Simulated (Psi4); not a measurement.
## GeH3F (charge +1): calculation of the molecule and its ions

GeH3F, charge +1, set up with EP2/def2-SVP, RHF (Psi4 1.11).

The geometry comes from this level: GFN2-xTB.

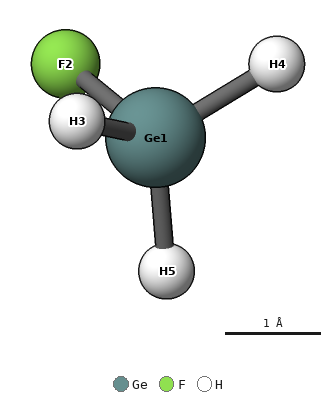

Fig. 1: The input geometry (ball-and-stick view, seen at a tilt; atoms are numbered from 1 in the order of the input). Sticks mark near contacts.

**Input file (input.in)**
```
memory 1600 MB

molecule {
  1 1
  Ge
  F 1 r2
  H 1 r3 2 a3
  H 1 r4 3 a4 2 d4
  H 1 r5 4 a5 3 d5

  r2 = 1.734802
  r3 = 1.492669
  a3 = 103.37675
  r4 = 1.492481
  a4 = 114.66537
  d4 = 111.72639
  r5 = 1.492628
  a5 = 114.87827
  d5 = -136.35962
  units angstrom
}

set {
  scf_type   pk
  ep2_num_ip 2
  ep2_num_ea 1
}

result = energy("ep2/def2-SVP")
```

Hardware: 1 thread of INTEL XEON PLATINUM @ 2.30GHz (Emerald Rapids), 24 GiB of memory available, shared host.

Command:
```bash
psi4 input.in input.out -n 1
```

**Log**
```
Psi4 1.11 release

qcelemental.exceptions.ValidationError: Inconsistent or unspecified chg/mult: sys chg: None, frag chg: [1.0], sys mult: None, frag mult: [1]

Printing out the relevant lines from the Psithon --> Python processed input file:
    from psi4.driver.wrapper_database import database, db, DB_RGT, DB_RXN
    from psi4.driver.wrapper_autofrag import auto_fragments
    psi4_io = core.IOManager.shared_object()
    core.set_memory_bytes(1600000000)

--> geometry("""
      1 1
      Ge
      F 1 r2
      H 1 r3 2 a3
      H 1 r4 3 a4 2 d4

!----------------------------------------------------------------------------------!
!                                                                                  !
!  Inconsistent or unspecified chg/mult: sys chg: None, frag chg: [1.0], sys mult: !
!     None, frag mult: [1]                                                         !
!                                                                                  !
!----------------------------------------------------------------------------------!

    Psi4 run time: 0:00:00.00
```

**Outcome**

| quantity | value |
| --- | --- |
| outcome | refused by the program |

**Diagnosis**

Some settings of this run were drawn to be unusual or wrong (charge set to 1 (from 0)). The program refused the input: “Inconsistent or unspecified chg/mult: sys chg: None, frag chg: [1.0], sys mult: None, frag mult: [1]”

Time and hardware: the Psi4 run behind this (5 atoms in its input) lasted 0.81 s of wall time on one thread of Intel Xeon Platinum 8581C (Emerald Rapids). The machine was shared, so the time is rough.
